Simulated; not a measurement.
## Run report: BNH4ClF, molecular dynamics (part 1 of 5)

The run: molecular dynamics of BNH4ClF. Method and program: RKS B3LYP-D4/def2-SVP.

It belongs to a series of runs on one base structure; here: dynamics from the highest image of the converged band. Figures and captions count atoms from 1; the log counts them from 0 in places.

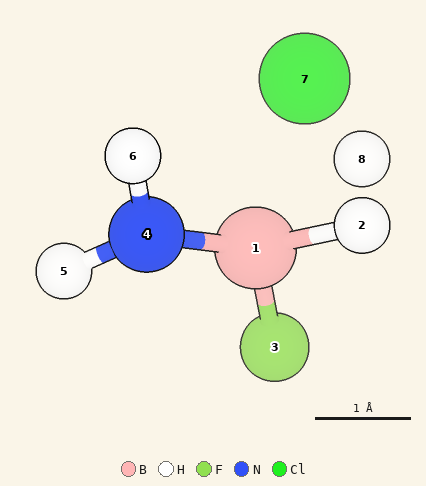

The input geometry (ball-and-stick view, seen at a tilt; atoms are numbered from 1 in the order of the input). Bond lengths as drawn: B–F 1.33 Å, B–H 1.38 Å, B–N 1.41 Å and H–N 1.01 to 1.02 Å.

Input
```yaml
crystal:
  periodic: [false, false, false]
  atoms:
    - { symbol: B, position_ang: [-0.13937, 0.156312, 0.081939] }
    - { symbol: H, position_ang: [-0.341209, 0.100343, 1.442822] }
    - { symbol: F, position_ang: [1.036178, -0.382917, -0.230086] }
    - { symbol: "N", position_ang: [-1.340402, -0.177168, -0.577841] }
    - { symbol: H, position_ang: [-1.280315, -0.422917, -1.560954] }
    - { symbol: H, position_ang: [-2.212418, 0.282271, -0.3456] }
    - { symbol: Cl, position_ang: [0.232794, 2.324481, 0.290161] }
    - { symbol: H, position_ang: [-0.142857, 1.020596, 1.264256] }
basis:
  gaussian: { orbitals: def2-SVP }
hamiltonian:
  xc: b3lyp
  dispersion: d4
md:
  timestep: 0.5
  n_steps: 107
  ensemble: nve
  temperature: 100.0
  initial_velocities: maxwell_boltzmann
  seed: 2531
```

Command:
```bash
dft run input.yaml --threads 1 --pin off --max-ram 2048MiB --backend cpu --events-out ev --progress --plain --runs-dir out
```

What the program printed
```
Engine: dft, x86_64-unknown-linux-gnu
Functional definition: B3LYP
  parameter a0 = 0.2
  parameter ax = 0.72
  parameter ac = 0.81
  exchange = (1 - a0 - ax)*slater_x + ax*b88_x + a0*exact_x
  correlation = (1 - ac)*vwn_rpa_c + ac*lyp_c
855 factors; integrals over basis functions are off by at most 4.6e-4 eV
mean field evaluation 1: about -17459.6175 eV, gradient 5.5e1 eV
mean field evaluation 2: about -17452.2809 eV, gradient 7.8e1 eV
mean field evaluation 4: about -17465.3239 eV, gradient 3.0e0 eV
mean field evaluation 8: about -17465.3807 eV, gradient 5.3e-2 eV
mean field -17465.38067233 eV, -641.8409012480 hartree, gradient 3.0e-5 eV, S^2 0.000000; 0 other end points of the search recorded, 0 dependent functions left out
the calculation of the forces begins
reference -17465.38087505 eV, -641.8409086977 hartree; 21, 21 occupied and 59, 59 virtual orbitals, 855 factors
md step     0: t =     0.00 fs  T =   100.0 K  F+E_penalty+E_count = -17465.58975946 eV  E_kin = 0.077556 eV  conserved = -17465.51220346 eV  (26 SCF iters)
these checks for a lower state are left out or cut short: starts, cluster_reference, orbital_swaps, neighbouring_geometries, increment
855 factors; integrals over basis functions are off by at most 4.5e-4 eV
mean field evaluation 16: about -17465.3398 eV, gradient 6.1e-1 eV
mean field -17465.37957430 eV, -641.8408608960 hartree, gradient 1.3e-5 eV, S^2 0.000000; 0 other end points of the search recorded, 0 dependent functions left out
the calculation of the forces begins
reference -17465.37977717 eV, -641.8408683512 hartree; 21, 21 occupied and 59, 59 virtual orbitals, 855 factors
md step     1: t =     0.50 fs  T =    98.7 K  F+E_penalty+E_count = -17465.58872408 eV  E_kin = 0.076530 eV  conserved = -17465.51219437 eV  (25 SCF iters)
[... from here on the SCF iterations and repeated set-up lines of each step are left out, up to the last step ...]
md step     2: t =     1.00 fs  T =    94.9 K  F+E_penalty+E_count = -17465.58576862 eV  E_kin = 0.073600 eV  conserved = -17465.51216817 eV  (25 SCF iters)
md step     3: t =     1.50 fs  T =    89.2 K  F+E_penalty+E_count = -17465.58130874 eV  E_kin = 0.069177 eV  conserved = -17465.51213165 eV  (24 SCF iters)
md step     4: t =     2.00 fs  T =    82.3 K  F+E_penalty+E_count = -17465.57592419 eV  E_kin = 0.063831 eV  conserved = -17465.51209325 eV  (25 SCF iters)
md step     5: t =     2.50 fs  T =    75.0 K  F+E_penalty+E_count = -17465.57022331 eV  E_kin = 0.058162 eV  conserved = -17465.51206082 eV  (25 SCF iters)
md step     6: t =     3.00 fs  T =    67.9 K  F+E_penalty+E_count = -17465.56472094 eV  E_kin = 0.052682 eV  conserved = -17465.51203876 eV  (23 SCF iters)
md step     7: t =     3.50 fs  T =    61.6 K  F+E_penalty+E_count = -17465.55976887 eV  E_kin = 0.047742 eV  conserved = -17465.51202729 eV  (23 SCF iters)
md step     8: t =     4.00 fs  T =    56.1 K  F+E_penalty+E_count = -17465.55555182 eV  E_kin = 0.043529 eV  conserved = -17465.51202313 eV  (23 SCF iters)
md step     9: t =     4.50 fs  T =    51.7 K  F+E_penalty+E_count = -17465.55213846 eV  E_kin = 0.040117 eV  conserved = -17465.51202143 eV  (24 SCF iters)
md step    10: t =     5.00 fs  T =    48.4 K  F+E_penalty+E_count = -17465.54955741 eV  E_kin = 0.037539 eV  conserved = -17465.51201811 eV  (24 SCF iters)
md step    11: t =     5.50 fs  T =    46.2 K  F+E_penalty+E_count = -17465.54786143 eV  E_kin = 0.035850 eV  conserved = -17465.51201170 eV  (24 SCF iters)
md step    12: t =     6.00 fs  T =    45.3 K  F+E_penalty+E_count = -17465.54714995 eV  E_kin = 0.035146 eV  conserved = -17465.51200404 eV  (23 SCF iters)
md step    13: t =     6.50 fs  T =    45.8 K  F+E_penalty+E_count = -17465.54753976 eV  E_kin = 0.035540 eV  conserved = -17465.51199956 eV  (23 SCF iters)
md step    14: t =     7.00 fs  T =    47.8 K  F+E_penalty+E_count = -17465.54909786 eV  E_kin = 0.037095 eV  conserved = -17465.51200248 eV  (23 SCF iters)
md step    15: t =     7.50 fs  T =    51.3 K  F+E_penalty+E_count = -17465.55177494 eV  E_kin = 0.039760 eV  conserved = -17465.51201474 eV  (23 SCF iters)
md step    16: t =     8.00 fs  T =    55.9 K  F+E_penalty+E_count = -17465.55537838 eV  E_kin = 0.043345 eV  conserved = -17465.51203370 eV  (24 SCF iters)
md step    17: t =     8.50 fs  T =    61.3 K  F+E_penalty+E_count = -17465.55961155 eV  E_kin = 0.047558 eV  conserved = -17465.51205337 eV  (24 SCF iters)
md step    18: t =     9.00 fs  T =    67.2 K  F+E_penalty+E_count = -17465.56416737 eV  E_kin = 0.052101 eV  conserved = -17465.51206682 eV  (24 SCF iters)
md step    19: t =     9.50 fs  T =    73.2 K  F+E_penalty+E_count = -17465.56883688 eV  E_kin = 0.056768 eV  conserved = -17465.51206927 eV  (23 SCF iters)
md step    20: t =    10.00 fs  T =    79.3 K  F+E_penalty+E_count = -17465.57358339 eV  E_kin = 0.061523 eV  conserved = -17465.51206041 eV  (23 SCF iters)
md step    21: t =    10.50 fs  T =    85.8 K  F+E_penalty+E_count = -17465.57854891 eV  E_kin = 0.066505 eV  conserved = -17465.51204397 eV  (27 SCF iters)
md step    22: t =    11.00 fs  T =    92.8 K  F+E_penalty+E_count = -17465.58399533 eV  E_kin = 0.071969 eV  conserved = -17465.51202637 eV  (24 SCF iters)
md step    23: t =    11.50 fs  T =   100.8 K  F+E_penalty+E_count = -17465.59020875 eV  E_kin = 0.078196 eV  conserved = -17465.51201259 eV  (23 SCF iters)
md step    24: t =    12.00 fs  T =   110.1 K  F+E_penalty+E_count = -17465.59741576 eV  E_kin = 0.085410 eV  conserved = -17465.51200537 eV  (23 SCF iters)
md step    25: t =    12.50 fs  T =   120.9 K  F+E_penalty+E_count = -17465.60574206 eV  E_kin = 0.093738 eV  conserved = -17465.51200356 eV  (32 SCF iters)
md step    26: t =    13.00 fs  T =   133.1 K  F+E_penalty+E_count = -17465.61523015 eV  E_kin = 0.103227 eV  conserved = -17465.51200320 eV  (30 SCF iters)
md step    27: t =    13.50 fs  T =   146.9 K  F+E_penalty+E_count = -17465.62590224 eV  E_kin = 0.113903 eV  conserved = -17465.51199906 eV  (30 SCF iters)
md step    28: t =    14.00 fs  T =   162.3 K  F+E_penalty+E_count = -17465.63784054 eV  E_kin = 0.125853 eV  conserved = -17465.51198757 eV  (30 SCF iters, 3 dispersion substeps)
md step    29: t =    14.50 fs  T =   179.6 K  F+E_penalty+E_count = -17465.65124729 eV  E_kin = 0.139279 eV  conserved = -17465.51196838 eV  (30 SCF iters, 3 dispersion substeps)
md step    30: t =    15.00 fs  T =   199.2 K  F+E_penalty+E_count = -17465.66645398 eV  E_kin = 0.154509 eV  conserved = -17465.51194544 eV  (30 SCF iters, 3 dispersion substeps)
md step    31: t =    15.50 fs  T =   221.7 K  F+E_penalty+E_count = -17465.68386434 eV  E_kin = 0.171938 eV  conserved = -17465.51192661 eV  (30 SCF iters, 3 dispersion substeps)
md step    32: t =    16.00 fs  T =   247.5 K  F+E_penalty+E_count = -17465.70383809 eV  E_kin = 0.191916 eV  conserved = -17465.51192196 eV  (30 SCF iters, 3 dispersion substeps)
md step    33: t =    16.50 fs  T =   276.7 K  F+E_penalty+E_count = -17465.72654489 eV  E_kin = 0.214605 eV  conserved = -17465.51193964 eV  (31 SCF iters, 3 dispersion substeps)
md step    34: t =    17.00 fs  T =   309.3 K  F+E_penalty+E_count = -17465.75184112 eV  E_kin = 0.239857 eV  conserved = -17465.51198411 eV  (30 SCF iters, 3 dispersion substeps)
md step    35: t =    17.50 fs  T =   344.5 K  F+E_penalty+E_count = -17465.77921357 eV  E_kin = 0.267161 eV  conserved = -17465.51205262 eV  (30 SCF iters, 3 dispersion substeps)
md step    36: t =    18.00 fs  T =   381.3 K  F+E_penalty+E_count = -17465.80782796 eV  E_kin = 0.295693 eV  conserved = -17465.51213507 eV  (30 SCF iters, 3 dispersion substeps)
md step    37: t =    18.50 fs  T =   418.4 K  F+E_penalty+E_count = -17465.83668667 eV  E_kin = 0.324472 eV  conserved = -17465.51221451 eV  (30 SCF iters, 3 dispersion substeps)
md step    38: t =    19.00 fs  T =   454.6 K  F+E_penalty+E_count = -17465.86487871 eV  E_kin = 0.352607 eV  conserved = -17465.51227150 eV  (30 SCF iters, 3 dispersion substeps)
md step    39: t =    19.50 fs  T =   489.4 K  F+E_penalty+E_count = -17465.89186838 eV  E_kin = 0.379581 eV  conserved = -17465.51228722 eV  (30 SCF iters, 3 dispersion substeps)
md step    40: t =    20.00 fs  T =   522.8 K  F+E_penalty+E_count = -17465.91774901 eV  E_kin = 0.405496 eV  conserved = -17465.51225283 eV  (26 SCF iters, 3 dispersion substeps)
md step    41: t =    20.50 fs  T =   555.9 K  F+E_penalty+E_count = -17465.94334346 eV  E_kin = 0.431167 eV  conserved = -17465.51217653 eV  (30 SCF iters, 3 dispersion substeps)
md step    42: t =    21.00 fs  T =   590.5 K  F+E_penalty+E_count = -17465.97004784 eV  E_kin = 0.457962 eV  conserved = -17465.51208611 eV  (30 SCF iters, 3 dispersion substeps)
md step    43: t =    21.50 fs  T =   628.4 K  F+E_penalty+E_count = -17465.99939571 eV  E_kin = 0.487374 eV  conserved = -17465.51202131 eV  (30 SCF iters, 3 dispersion substeps)
md step    44: t =    22.00 fs  T =   671.1 K  F+E_penalty+E_count = -17466.03247159 eV  E_kin = 0.520457 eV  conserved = -17465.51201436 eV  (30 SCF iters, 3 dispersion substeps)
md step    45: t =    22.50 fs  T =   718.7 K  F+E_penalty+E_count = -17466.06943788 eV  E_kin = 0.557363 eV  conserved = -17465.51207484 eV  (31 SCF iters, 3 dispersion substeps)
md step    46: t =    23.00 fs  T =   770.1 K  F+E_penalty+E_count = -17466.10940675 eV  E_kin = 0.597221 eV  conserved = -17465.51218571 eV  (30 SCF iters, 3 dispersion substeps)
md step    47: t =    23.50 fs  T =   823.1 K  F+E_penalty+E_count = -17466.15070951 eV  E_kin = 0.638396 eV  conserved = -17465.51231370 eV  (30 SCF iters, 3 dispersion substeps)
md step    48: t =    24.00 fs  T =   875.5 K  F+E_penalty+E_count = -17466.19140293 eV  E_kin = 0.678977 eV  conserved = -17465.51242629 eV  (30 SCF iters, 3 dispersion substeps)
md step    49: t =    24.50 fs  T =   924.8 K  F+E_penalty+E_count = -17466.22976855 eV  E_kin = 0.717266 eV  conserved = -17465.51250298 eV  (30 SCF iters, 3 dispersion substeps)
md step    50: t =    25.00 fs  T =   969.8 K  F+E_penalty+E_count = -17466.26463981 eV  E_kin = 0.752104 eV  conserved = -17465.51253611 eV  (30 SCF iters, 3 dispersion substeps)
md step    51: t =    25.50 fs  T =  1009.6 K  F+E_penalty+E_count = -17466.29552838 eV  E_kin = 0.783001 eV  conserved = -17465.51252714 eV  (30 SCF iters, 3 dispersion substeps)
md step    52: t =    26.00 fs  T =  1044.6 K  F+E_penalty+E_count = -17466.32260162 eV  E_kin = 0.810118 eV  conserved = -17465.51248326 eV  (30 SCF iters, 3 dispersion substeps)
md step    53: t =    26.50 fs  T =  1075.6 K  F+E_penalty+E_count = -17466.34657159 eV  E_kin = 0.834157 eV  conserved = -17465.51241444 eV  (30 SCF iters, 3 dispersion substeps)
md step    54: t =    27.00 fs  T =  1104.0 K  F+E_penalty+E_count = -17466.36853169 eV  E_kin = 0.856198 eV  conserved = -17465.51233404 eV  (30 SCF iters, 3 dispersion substeps)
md step    55: t =    27.50 fs  T =  1131.4 K  F+E_penalty+E_count = -17466.38974327 eV  E_kin = 0.877485 eV  conserved = -17465.51225817 eV  (30 SCF iters, 3 dispersion substeps)
md step    56: t =    28.00 fs  T =  1159.4 K  F+E_penalty+E_count = -17466.41137526 eV  E_kin = 0.899170 eV  conserved = -17465.51220476 eV  (30 SCF iters, 3 dispersion substeps)
md step    57: t =    28.50 fs  T =  1188.9 K  F+E_penalty+E_count = -17466.43421823 eV  E_kin = 0.922028 eV  conserved = -17465.51219028 eV  (30 SCF iters, 3 dispersion substeps)
md step    58: t =    29.00 fs  T =  1220.0 K  F+E_penalty+E_count = -17466.45843191 eV  E_kin = 0.946209 eV  conserved = -17465.51222340 eV  (26 SCF iters, 3 dispersion substeps)
md step    59: t =    29.50 fs  T =  1252.1 K  F+E_penalty+E_count = -17466.48341523 eV  E_kin = 0.971116 eV  conserved = -17465.51229970 eV  (30 SCF iters, 3 dispersion substeps)
md step    60: t =    30.00 fs  T =  1283.6 K  F+E_penalty+E_count = -17466.50788198 eV  E_kin = 0.995483 eV  conserved = -17465.51239920 eV  (30 SCF iters, 3 dispersion substeps)
md step    61: t =    30.50 fs  T =  1312.2 K  F+E_penalty+E_count = -17466.53018501 eV  E_kin = 1.017697 eV  conserved = -17465.51248755 eV  (30 SCF iters, 3 dispersion substeps)
md step    62: t =    31.00 fs  T =  1336.2 K  F+E_penalty+E_count = -17466.54884533 eV  E_kin = 1.036316 eV  conserved = -17465.51252905 eV  (30 SCF iters, 3 dispersion substeps)
md step    63: t =    31.50 fs  T =  1354.6 K  F+E_penalty+E_count = -17466.56310457 eV  E_kin = 1.050603 eV  conserved = -17465.51250138 eV  (30 SCF iters, 3 dispersion substeps)
md step    64: t =    32.00 fs  T =  1367.9 K  F+E_penalty+E_count = -17466.57326583 eV  E_kin = 1.060857 eV  conserved = -17465.51240933 eV  (30 SCF iters, 3 dispersion substeps)
md step    65: t =    32.50 fs  T =  1377.5 K  F+E_penalty+E_count = -17466.58061278 eV  E_kin = 1.068321 eV  conserved = -17465.51229131 eV  (30 SCF iters, 3 dispersion substeps)
md step    66: t =    33.00 fs  T =  1385.6 K  F+E_penalty+E_count = -17466.58682968 eV  E_kin = 1.074623 eV  conserved = -17465.51220636 eV  (30 SCF iters, 3 dispersion substeps)
md step    67: t =    33.50 fs  T =  1393.8 K  F+E_penalty+E_count = -17466.59314395 eV  E_kin = 1.080945 eV  conserved = -17465.51219851 eV  (30 SCF iters, 3 dispersion substeps)
md step    68: t =    34.00 fs  T =  1402.1 K  F+E_penalty+E_count = -17466.59969420 eV  E_kin = 1.087427 eV  conserved = -17465.51226675 eV  (30 SCF iters, 3 dispersion substeps)
md step    69: t =    34.50 fs  T =  1409.5 K  F+E_penalty+E_count = -17466.60554846 eV  E_kin = 1.093184 eV  conserved = -17465.51236438 eV  (30 SCF iters, 3 dispersion substeps)
md step    70: t =    35.00 fs  T =  1414.4 K  F+E_penalty+E_count = -17466.60937335 eV  E_kin = 1.096942 eV  conserved = -17465.51243150 eV  (30 SCF iters, 3 dispersion substeps)
md step    71: t =    35.50 fs  T =  1415.6 K  F+E_penalty+E_count = -17466.61031243 eV  E_kin = 1.097883 eV  conserved = -17465.51242987 eV  (30 SCF iters, 3 dispersion substeps)
md step    72: t =    36.00 fs  T =  1413.4 K  F+E_penalty+E_count = -17466.60855338 eV  E_kin = 1.096193 eV  conserved = -17465.51236042 eV  (30 SCF iters, 3 dispersion substeps)
md step    73: t =    36.50 fs  T =  1409.4 K  F+E_penalty+E_count = -17466.60531714 eV  E_kin = 1.093062 eV  conserved = -17465.51225551 eV  (30 SCF iters, 3 dispersion substeps)
md step    74: t =    37.00 fs  T =  1405.7 K  F+E_penalty+E_count = -17466.60236898 eV  E_kin = 1.090211 eV  conserved = -17465.51215797 eV  (30 SCF iters, 3 dispersion substeps)
md step    75: t =    37.50 fs  T =  1404.5 K  F+E_penalty+E_count = -17466.60137041 eV  E_kin = 1.089272 eV  conserved = -17465.51209887 eV  (30 SCF iters, 3 dispersion substeps)
md step    76: t =    38.00 fs  T =  1407.1 K  F+E_penalty+E_count = -17466.60339852 eV  E_kin = 1.091312 eV  conserved = -17465.51208696 eV  (26 SCF iters, 3 dispersion substeps)
md step    77: t =    38.50 fs  T =  1414.0 K  F+E_penalty+E_count = -17466.60878837 eV  E_kin = 1.096675 eV  conserved = -17465.51211349 eV  (30 SCF iters, 3 dispersion substeps)
md step    78: t =    39.00 fs  T =  1424.9 K  F+E_penalty+E_count = -17466.61724307 eV  E_kin = 1.105080 eV  conserved = -17465.51216302 eV  (30 SCF iters, 3 dispersion substeps)
md step    79: t =    39.50 fs  T =  1438.7 K  F+E_penalty+E_count = -17466.62805026 eV  E_kin = 1.115827 eV  conserved = -17465.51222374 eV  (30 SCF iters, 3 dispersion substeps)
md step    80: t =    40.00 fs  T =  1454.4 K  F+E_penalty+E_count = -17466.64026124 eV  E_kin = 1.127971 eV  conserved = -17465.51228992 eV  (30 SCF iters, 3 dispersion substeps)
md step    81: t =    40.50 fs  T =  1470.5 K  F+E_penalty+E_count = -17466.65279141 eV  E_kin = 1.140433 eV  conserved = -17465.51235837 eV  (30 SCF iters, 3 dispersion substeps)
md step    82: t =    41.00 fs  T =  1485.5 K  F+E_penalty+E_count = -17466.66449061 eV  E_kin = 1.152069 eV  conserved = -17465.51242152 eV  (30 SCF iters, 3 dispersion substeps)
md step    83: t =    41.50 fs  T =  1498.0 K  F+E_penalty+E_count = -17466.67427234 eV  E_kin = 1.161807 eV  conserved = -17465.51246529 eV  (30 SCF iters, 3 dispersion substeps)
md step    84: t =    42.00 fs  T =  1507.1 K  F+E_penalty+E_count = -17466.68135016 eV  E_kin = 1.168882 eV  conserved = -17465.51246830 eV  (30 SCF iters, 3 dispersion substeps)
md step    85: t =    42.50 fs  T =  1512.7 K  F+E_penalty+E_count = -17466.68556459 eV  E_kin = 1.173153 eV  conserved = -17465.51241121 eV  (30 SCF iters, 3 dispersion substeps)
md step    86: t =    43.00 fs  T =  1515.5 K  F+E_penalty+E_count = -17466.68767165 eV  E_kin = 1.175381 eV  conserved = -17465.51229090 eV  (30 SCF iters, 3 dispersion substeps)
md step    87: t =    43.50 fs  T =  1517.9 K  F+E_penalty+E_count = -17466.68938727 eV  E_kin = 1.177256 eV  conserved = -17465.51213132 eV  (30 SCF iters, 3 dispersion substeps)
md step    88: t =    44.00 fs  T =  1522.8 K  F+E_penalty+E_count = -17466.69300691 eV  E_kin = 1.181020 eV  conserved = -17465.51198699 eV  (30 SCF iters, 3 dispersion substeps)
md step    89: t =    44.50 fs  T =  1532.6 K  F+E_penalty+E_count = -17466.70058382 eV  E_kin = 1.188660 eV  conserved = -17465.51192339 eV  (30 SCF iters, 3 dispersion substeps)
md step    90: t =    45.00 fs  T =  1548.5 K  F+E_penalty+E_count = -17466.71295703 eV  E_kin = 1.200974 eV  conserved = -17465.51198321 eV  (30 SCF iters, 3 dispersion substeps)
md step    91: t =    45.50 fs  T =  1569.1 K  F+E_penalty+E_count = -17466.72912675 eV  E_kin = 1.216968 eV  conserved = -17465.51215879 eV  (29 SCF iters, 3 dispersion substeps)
md step    92: t =    46.00 fs  T =  1591.1 K  F+E_penalty+E_count = -17466.74637834 eV  E_kin = 1.233987 eV  conserved = -17465.51239108 eV  (29 SCF iters, 3 dispersion substeps)
md step    93: t =    46.50 fs  T =  1609.9 K  F+E_penalty+E_count = -17466.76116149 eV  E_kin = 1.248564 eV  conserved = -17465.51259777 eV  (29 SCF iters, 3 dispersion substeps)
md step    94: t =    47.00 fs  T =  1621.5 K  F+E_penalty+E_count = -17466.77031481 eV  E_kin = 1.257603 eV  conserved = -17465.51271202 eV  (26 SCF iters, 3 dispersion substeps)
md step    95: t =    47.50 fs  T =  1623.8 K  F+E_penalty+E_count = -17466.77208445 eV  E_kin = 1.259379 eV  conserved = -17465.51270576 eV  (29 SCF iters, 3 dispersion substeps)
md step    96: t =    48.00 fs  T =  1616.9 K  F+E_penalty+E_count = -17466.76657278 eV  E_kin = 1.253983 eV  conserved = -17465.51258964 eV  (29 SCF iters, 3 dispersion substeps)
md step    97: t =    48.50 fs  T =  1602.9 K  F+E_penalty+E_count = -17466.75556880 eV  E_kin = 1.243162 eV  conserved = -17465.51240649 eV  (29 SCF iters, 3 dispersion substeps)
md step    98: t =    49.00 fs  T =  1585.6 K  F+E_penalty+E_count = -17466.74191018 eV  E_kin = 1.229699 eV  conserved = -17465.51221133 eV  (29 SCF iters, 3 dispersion substeps)
md step    99: t =    49.50 fs  T =  1568.7 K  F+E_penalty+E_count = -17466.72864546 eV  E_kin = 1.216591 eV  conserved = -17465.51205468 eV  (29 SCF iters, 3 dispersion substeps)
md step   100: t =    50.00 fs  T =  1555.4 K  F+E_penalty+E_count = -17466.71824888 eV  E_kin = 1.206278 eV  conserved = -17465.51197130 eV  (29 SCF iters, 3 dispersion substeps)
md step   101: t =    50.50 fs  T =  1547.4 K  F+E_penalty+E_count = -17466.71207764 eV  E_kin = 1.200105 eV  conserved = -17465.51197274 eV  (29 SCF iters, 3 dispersion substeps)
md step   102: t =    51.00 fs  T =  1544.8 K  F+E_penalty+E_count = -17466.71017168 eV  E_kin = 1.198122 eV  conserved = -17465.51204985 eV  (29 SCF iters, 3 dispersion substeps)
md step   103: t =    51.50 fs  T =  1546.2 K  F+E_penalty+E_count = -17466.71137675 eV  E_kin = 1.199198 eV  conserved = -17465.51217844 eV  (29 SCF iters, 3 dispersion substeps)
md step   104: t =    52.00 fs  T =  1549.0 K  F+E_penalty+E_count = -17466.71370135 eV  E_kin = 1.201373 eV  conserved = -17465.51232802 eV  (29 SCF iters, 3 dispersion substeps)
md step   105: t =    52.50 fs  T =  1550.3 K  F+E_penalty+E_count = -17466.71479377 eV  E_kin = 1.202328 eV  conserved = -17465.51246529 eV  (29 SCF iters, 3 dispersion substeps)
```

The B3LYP-D4/def2-SVP dynamics run behind this (8 atoms in its input) took 4 min on one thread of Intel Xeon Platinum 8375C (Ice Lake), with a peak memory of 0.17 GiB. The host was shared, so the time is rough. The program was a development build.
